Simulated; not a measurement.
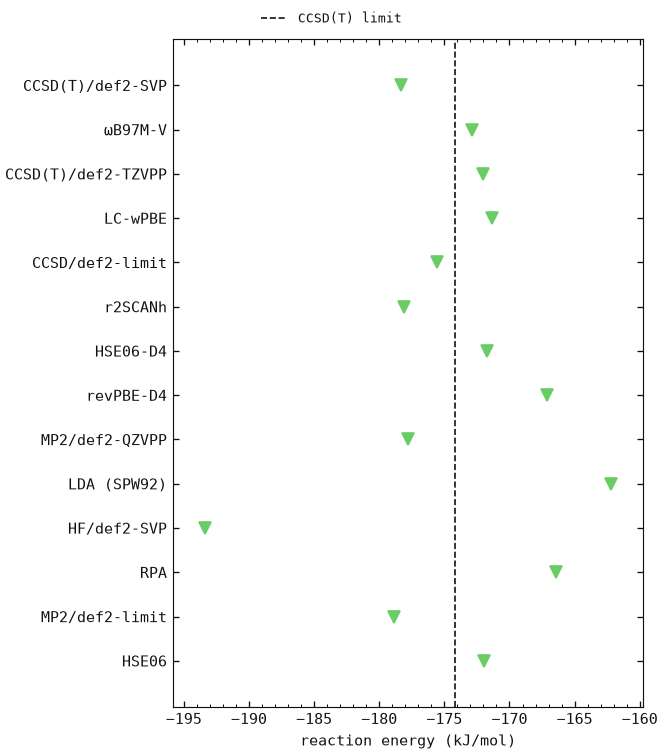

Electronic reaction energy of CH₅AlO ([CH3][AlH][OH]) + HCl (Cl) → AlH₂OCl ([OH][AlH][Cl]) + CH₄ (C) (SMILES in brackets) at several levels (functionals in def2-TZVPP unless a basis is named), isolated molecules at PBE0-D4 triple-zeta geometries, minima by their frequencies, no zero-point or thermal terms. The line is frozen-core CCSD(T) at the basis limit (MP2 extrapolated from triple and quadruple zeta, plus CCSD(T) less MP2 in a smaller set). RPA holds a correlation term that converges slowly with the basis, so part of the distance to the limit is basis error. No dispersion term is added to LC-wPBE, r2SCANh and HSE06. The distance of CCSD(T)/def2-SVP, CCSD(T)/def2-TZVPP, MP2/def2-QZVPP and HF/def2-SVP to the limit includes basis error.

**What range do the values span, the line included?**

From −193.4 kJ/mol (HF/def2-SVP) to −162.2 kJ/mol (LDA (SPW92)).

**Give the values.**

| level | kJ/mol | less CCSD(T) limit |
| --- | --- | --- |
| CCSD(T)/def2-SVP | −178.3 | −4.1 |
| ωB97M-V | −172.9 | 1.3 |
| CCSD(T)/def2-TZVPP | −172.0 | 2.2 |
| LC-wPBE | −171.4 | 2.8 |
| CCSD/def2-limit | −175.6 | −1.4 |
| r2SCANh | −178.1 | −3.9 |
| HSE06-D4 | −171.7 | 2.5 |
| revPBE-D4 | −167.1 | 7.1 |
| MP2/def2-QZVPP | −177.8 | −3.6 |
| LDA (SPW92) | −162.2 | 12.0 |
| HF/def2-SVP | −193.4 | −19.2 |
| RPA | −166.4 | 7.8 |
| MP2/def2-limit | −178.9 | −4.7 |
| HSE06 | −172.0 | 2.2 |
| CCSD(T) limit | −174.2 | 0.0 |
